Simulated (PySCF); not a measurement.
Geometry relaxation of C8H20O2Si (part 1 of 2)

The run: geometry relaxation of C8H20O2Si (SiEt2(OEt)2). Method and program: PBE0-D3(BJ)/def2-SVP geometry optimisation, gas phase (PySCF 2.14.0).

It belongs to a series of runs on one base structure; here: two ligands: Cl to OEt.

Figures and captions count atoms from 1; PySCF's output counts them from 0.

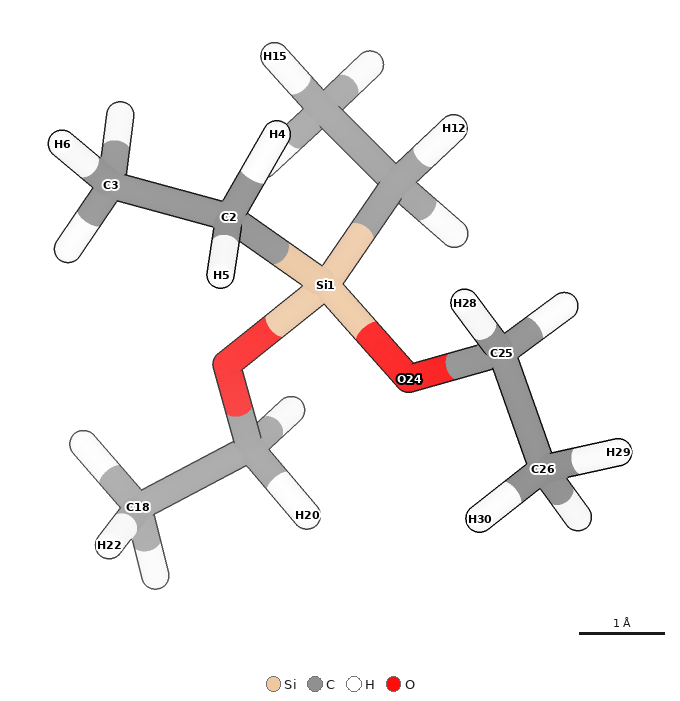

The starting structure (stick view, seen at a tilt; atoms are numbered from 1 in the order of the input).

**Input file**
```
{"job": {"xc": "PBE0", "basis": "def2-SVP", "d3": "d3bj", "grid": 1, "maxiter": 40, "shake": 0.03, "kind": "geom"}, "charge": 0, "multiplicity": 1}
Si     0.290150    -0.182380     0.219760
C      0.222910     0.132570     2.089100
C      0.071180     1.593790     2.515410
H      1.248480    -0.280520     2.506420
H     -0.601610    -0.431820     2.495660
H      0.072840     1.685520     3.619950
H      1.017170     2.167040     2.197860
H     -0.716510     2.066750     2.106980
C      1.958060     0.111650    -0.527740
C      2.541300     1.493430    -0.436610
H      1.869580    -0.174200    -1.619160
H      2.686290    -0.610270    -0.126200
H      3.408750     1.607310    -1.032770
H      1.810050     2.243870    -0.853670
H      2.716440     1.717720     0.576130
O     -0.841130     1.027860    -0.310170
C     -1.372580     1.171380    -1.628650
C     -2.472260     2.241230    -1.577110
H     -0.583070     1.386950    -2.313080
H     -1.882660     0.205780    -1.934760
H     -2.923050     2.353840    -2.613590
H     -3.208560     1.889290    -0.923640
H     -1.985090     3.199590    -1.335140
O     -0.397630    -1.553360    -0.238110
C      0.136770    -2.882930     0.103720
C     -0.963300    -3.840460    -0.355650
H      1.036610    -3.066300    -0.362370
H      0.279640    -2.900430     1.207950
H     -0.568560    -4.901300    -0.140270
H     -1.903110    -3.666500     0.103880
H     -1.108530    -3.815820    -1.420640
```

The first line tells a small driver script what to run in PySCF; the rest is the geometry in Å.

Run as:
```bash
OMP_NUM_THREADS=2 python <driver script> task.json out
```

**Output**
```
step   0  E = -755.80621216  max force = 0.100638
step   1  E = -755.84984532  max force = 0.027069
step   2  E = -755.85273792  max force = 0.007515
step   3  E = -755.85308334  max force = 0.001826
step   4  E = -755.85313628  max force = 0.000690
step   5  E = -755.85317795  max force = 0.000561
step   6  E = -755.85320416  max force = 0.000697
step   7  E = -755.85323452  max force = 0.000619
step   8  E = -755.85325567  max force = 0.000312
step   9  E = -755.85326973  max force = 0.000318
optimisation converged
```

**Trajectory as extended XYZ (Å, eV, eV/Å), 10 frames, from step=0 to step=9**
```
31
Properties=species:S:1:pos:R:3:forces:R:3 step=0 energy=-20566.53460
Si    0.2902   -0.1824    0.2198   -1.3333   3.8791   0.7061
C     0.2229    0.1326    2.0891    2.3616  -0.2208  -0.0548
C     0.0712    1.5938    2.5154    5.1750  -1.1937   1.4805
H     1.2485   -0.2805    2.5064   -1.9190   0.4981  -0.4029
H    -0.6016   -0.4318    2.4957   -0.4466  -0.7365   0.3726
H     0.0728    1.6855    3.6199   -0.2590  -0.0344  -0.2191
H     1.0172    2.1670    2.1979   -1.2276  -0.5123   0.2909
H    -0.7165    2.0667    2.1070   -3.3461   1.7689  -1.6760
C     1.9581    0.1116   -0.5277    0.2846  -0.9721  -1.5279
C     2.5413    1.4934   -0.4366   -2.3998   0.5510  -1.1961
H     1.8696   -0.1742   -1.6192   -0.0376   0.0757   0.7239
H     2.6863   -0.6103   -0.1262    0.0092  -0.2230   0.1133
H     3.4087    1.6073   -1.0328    1.4895   0.0543  -0.5889
H     1.8100    2.2439   -0.8537    0.4425  -0.4297   0.5251
H     2.7164    1.7177    0.5761    0.5594   0.7602   1.6467
O    -0.8411    1.0279   -0.3102    0.8609  -0.7975  -0.3464
C    -1.3726    1.1714   -1.6286   -1.7110  -1.1527   1.7394
C    -2.4723    2.2412   -1.5771    2.2015   0.1993  -2.9835
H    -0.5831    1.3869   -2.3131    0.8472   0.3990  -1.0350
H    -1.8827    0.2058   -1.9348    0.6534   0.5773   0.0678
H    -2.9230    2.3538   -2.6136    0.3245  -0.1001   0.9441
H    -3.2086    1.8893   -0.9236   -1.4548  -0.1532   1.5365
H    -1.9851    3.1996   -1.3351   -0.4991   0.0125   0.4241
O    -0.3976   -1.5534   -0.2381    0.4810  -3.0751  -0.2475
C     0.1368   -2.8829    0.1037   -4.5788   1.8536   1.0203
C    -0.9633   -3.8405   -0.3557    2.9243  -2.0526   0.5911
H     1.0366   -3.0663   -0.3624    2.5452  -0.4105  -1.4430
H     0.2796   -2.9004    1.2080   -0.0177  -0.2707  -0.3304
H    -0.5686   -4.9013   -0.1403   -0.8731   1.1359  -0.0970
H    -1.9031   -3.6665    0.1039   -1.0878   0.2375   0.8766
H    -1.1085   -3.8158   -1.4206    0.0315   0.3324  -0.9108
31
Properties=species:S:1:pos:R:3:forces:R:3 step=1 energy=-20567.72191
Si    0.2163   -0.1343    0.2378   -0.4648   1.3920   0.3429
C     0.2409    0.1179    2.1025    0.1678  -0.0523  -0.1916
C     0.1277    1.5759    2.5462    0.3047  -0.0270   0.0679
H     1.1854   -0.3073    2.4832   -0.0345  -0.1301   0.1099
H    -0.5805   -0.4816    2.5309    0.0179  -0.0215   0.0198
H     0.1153    1.6551    3.6446   -0.1912   0.0172   0.0086
H     1.0014    2.1658    2.2235   -0.0584  -0.0143  -0.1112
H    -0.7624    2.0548    2.1210   -0.0899   0.0344   0.0555
C     1.8840    0.1149   -0.5703    0.2586  -0.1987  -0.2377
C     2.4848    1.5203   -0.4635   -0.3271  -0.0675  -0.1845
H     1.7523   -0.1726   -1.6317    0.0133   0.1015   0.0190
H     2.5964   -0.6369   -0.1791   -0.0529   0.0410   0.0511
H     3.3906    1.6201   -1.0798    0.1116  -0.0194   0.1193
H     1.7735    2.2785   -0.8294   -0.0258  -0.0157   0.0521
H     2.7244    1.7867    0.5763    0.0978  -0.0182  -0.0041
O    -0.8564    1.0559   -0.2898    0.4186  -0.4795  -0.0120
C    -1.3462    1.1637   -1.6064   -0.2641   0.1201   0.4258
C    -2.3878    2.2696   -1.6332    0.2849  -0.3278  -0.5502
H    -0.5203    1.3818   -2.3064    0.0266   0.0329  -0.1199
H    -1.8082    0.2062   -1.9141    0.0723   0.0351  -0.0710
H    -2.7930    2.3727   -2.6524   -0.0796  -0.0007   0.0104
H    -3.2098    2.0080   -0.9552   -0.0213   0.1765   0.1241
H    -1.9342    3.2332   -1.3646   -0.0743   0.0141   0.2224
O    -0.4623   -1.5668   -0.2117    0.1583  -1.3613   0.0053
C     0.0759   -2.8644    0.0973   -0.5433   0.9903  -0.1388
C    -0.9092   -3.9263   -0.3181    0.2337  -0.0988  -0.2370
H     1.0309   -2.9858   -0.4365    0.1606  -0.1294   0.0376
H     0.2609   -2.9215    1.1833    0.1547  -0.0917   0.0541
H    -0.5024   -4.9330   -0.1241   -0.0629   0.0738   0.1103
H    -1.8604   -3.8031    0.2153   -0.0592  -0.0240  -0.0059
H    -1.0887   -3.8581   -1.4019   -0.1321   0.0491   0.0279
31
Properties=species:S:1:pos:R:3:forces:R:3 step=2 energy=-20567.80063
Si    0.1987   -0.1017    0.2578    0.0186   0.3865   0.1379
C     0.2653    0.1074    2.1223   -0.0256   0.0098  -0.0861
C     0.1525    1.5567    2.5958   -0.0832  -0.0176   0.0118
H     1.2013   -0.3415    2.4926    0.0512  -0.0722   0.0390
H    -0.5529   -0.4998    2.5495    0.0057   0.0180  -0.0223
H     0.1255    1.6193    3.6952   -0.0533   0.0134  -0.0021
H     1.0089    2.1610    2.2647    0.0356   0.0388  -0.0559
H    -0.7561    2.0325    2.1910    0.0840  -0.0369   0.0714
C     1.8590    0.1168   -0.5902    0.0699  -0.1165  -0.0508
C     2.4627    1.5160   -0.4832    0.0055  -0.0263  -0.0021
H     1.7117   -0.1583   -1.6498   -0.0202   0.0253  -0.0294
H     2.5653   -0.6403   -0.2015   -0.0232   0.0262   0.0240
H     3.3775    1.6129   -1.0914   -0.0223   0.0129   0.0688
H     1.7524    2.2825   -0.8280   -0.0166   0.0234  -0.0088
H     2.7245    1.7689    0.5575    0.0156  -0.0165  -0.0482
O    -0.8615    1.0643   -0.2785   -0.0146  -0.0574  -0.0539
C    -1.3366    1.1526   -1.6004    0.0142   0.0864  -0.0018
C    -2.3802    2.2428   -1.6911   -0.0070  -0.0718  -0.0276
H    -0.5024    1.3744   -2.2972   -0.0209  -0.0245   0.0268
H    -1.7696    0.1863   -1.9121    0.0036  -0.0476  -0.0249
H    -2.7685    2.3282   -2.7173   -0.0044  -0.0213  -0.0094
H    -3.2219    2.0169   -1.0179    0.0332   0.0590  -0.0025
H    -1.9503    3.2141   -1.4071   -0.0118   0.0199   0.0653
O    -0.4671   -1.5590   -0.1882    0.0284  -0.2776   0.0312
C     0.0741   -2.8286    0.1018   -0.1200   0.3170  -0.1606
C    -0.9091   -3.8897   -0.3219   -0.0225  -0.0360  -0.0821
H     1.0329   -2.9587   -0.4379    0.0077  -0.0616   0.0774
H     0.2841   -2.9128    1.1840    0.0688  -0.0675   0.0396
H    -0.5074   -4.8931   -0.1297    0.0137  -0.1015   0.0479
H    -1.8572   -3.7748    0.2252    0.0158  -0.0063  -0.0339
H    -1.1169   -3.8059   -1.4006   -0.0259   0.0227   0.0614
31
Properties=species:S:1:pos:R:3:forces:R:3 step=3 energy=-20567.81002
Si    0.1940   -0.0836    0.2567    0.0939   0.0264   0.0125
C     0.2705    0.1081    2.1189    0.0029   0.0263   0.0114
C     0.1605    1.5519    2.6109   -0.0410   0.0032  -0.0084
H     1.2032   -0.3571    2.4864   -0.0186  -0.0022  -0.0120
H    -0.5513   -0.4992    2.5380   -0.0088   0.0076  -0.0195
H     0.1250    1.6047    3.7104    0.0076   0.0035   0.0001
H     1.0150    2.1628    2.2803   -0.0068   0.0006   0.0018
H    -0.7491    2.0314    2.2162    0.0469  -0.0244   0.0206
C     1.8536    0.1159   -0.6017   -0.0041  -0.0270  -0.0270
C     2.4644    1.5110   -0.4877    0.0278   0.0003   0.0266
H     1.7012   -0.1534   -1.6625   -0.0098   0.0115   0.0013
H     2.5524   -0.6448   -0.2092   -0.0097   0.0003   0.0071
H     3.3854    1.6087   -1.0846   -0.0150   0.0052   0.0054
H     1.7601    2.2859   -0.8283    0.0044   0.0037  -0.0096
H     2.7281    1.7546    0.5542   -0.0105  -0.0043  -0.0116
O    -0.8677    1.0731   -0.2852   -0.0337  -0.0246   0.0185
C    -1.3354    1.1606   -1.6085    0.0282   0.0278  -0.0522
C    -2.3864    2.2411   -1.7019   -0.0467   0.0156   0.0270
H    -0.4979    1.3921   -2.2977   -0.0176  -0.0069   0.0172
H    -1.7522    0.1887   -1.9298   -0.0078  -0.0030   0.0054
H    -2.7685    2.3279   -2.7302    0.0001   0.0037  -0.0072
H    -3.2316    2.0151   -1.0335    0.0215  -0.0113  -0.0159
H    -1.9700    3.2142   -1.4003    0.0112  -0.0072  -0.0061
O    -0.4673   -1.5529   -0.1827    0.0020  -0.0698   0.0321
C     0.0706   -2.8178    0.1036    0.0079   0.0025  -0.0378
C    -0.9070   -3.8913   -0.3164   -0.0190   0.0025  -0.0015
H     1.0330   -2.9603   -0.4282   -0.0170   0.0114   0.0222
H     0.2887   -2.9153    1.1855    0.0100   0.0037   0.0070
H    -0.5048   -4.8968   -0.1157    0.0033   0.0336   0.0005
H    -1.8559   -3.7778    0.2290    0.0027  -0.0016  -0.0091
H    -1.1219   -3.8083   -1.3924   -0.0042  -0.0071   0.0013
31
Properties=species:S:1:pos:R:3:forces:R:3 step=4 energy=-20567.81147
Si    0.1973   -0.0803    0.2542    0.0355   0.0000  -0.0183
C     0.2710    0.1104    2.1160   -0.0044   0.0303   0.0098
C     0.1650    1.5517    2.6147   -0.0096  -0.0032  -0.0023
H     1.1999   -0.3608    2.4834   -0.0024  -0.0090   0.0005
H    -0.5550   -0.4951    2.5290   -0.0102   0.0025  -0.0134
H     0.1283    1.6004    3.7144    0.0102  -0.0011   0.0008
H     1.0210    2.1622    2.2874   -0.0009   0.0002   0.0028
H    -0.7418    2.0352    2.2220    0.0073  -0.0063   0.0024
C     1.8563    0.1146   -0.6055   -0.0087   0.0011  -0.0135
C     2.4715    1.5076   -0.4863    0.0108   0.0002   0.0177
H     1.7029   -0.1519   -1.6668   -0.0046   0.0084   0.0033
H     2.5511   -0.6488   -0.2117   -0.0035  -0.0068  -0.0011
H     3.3945    1.6051   -1.0793   -0.0013  -0.0010  -0.0048
H     1.7713    2.2861   -0.8277    0.0031  -0.0010  -0.0058
H     2.7322    1.7473    0.5568   -0.0083   0.0003   0.0008
O    -0.8690    1.0725   -0.2889   -0.0158  -0.0191   0.0042
C    -1.3351    1.1640   -1.6133    0.0125  -0.0001  -0.0195
C    -2.3959    2.2355   -1.7016   -0.0174   0.0126   0.0183
H    -0.4987    1.4057   -2.2992   -0.0031   0.0015   0.0062
H    -1.7437    0.1903   -1.9405   -0.0024   0.0019   0.0076
H    -2.7774    2.3262   -2.7300    0.0036   0.0029   0.0004
H    -3.2389    1.9964   -1.0359    0.0044  -0.0098  -0.0063
H    -1.9876    3.2096   -1.3921    0.0043  -0.0028  -0.0079
O    -0.4649   -1.5519   -0.1811   -0.0009   0.0240   0.0233
C     0.0696   -2.8158    0.1053    0.0037  -0.0294  -0.0078
C    -0.9107   -3.8862   -0.3164   -0.0014   0.0028   0.0090
H     1.0331   -2.9604   -0.4229   -0.0054   0.0023   0.0000
H     0.2873   -2.9141    1.1878   -0.0039  -0.0018  -0.0004
H    -0.5100   -4.8907   -0.1125    0.0015  -0.0012  -0.0025
H    -1.8607   -3.7706    0.2265    0.0022   0.0040   0.0002
H    -1.1243   -3.8049   -1.3926    0.0050  -0.0026  -0.0037
```

The PBE0-D3(BJ)/def2-SVP geometry optimisation behind this (31 atoms in its input) needed 5.8 min on 2 threads of AMD EPYC 7R43, with a peak memory of 1.6 GiB. The host was shared with other jobs, which can slow a run.
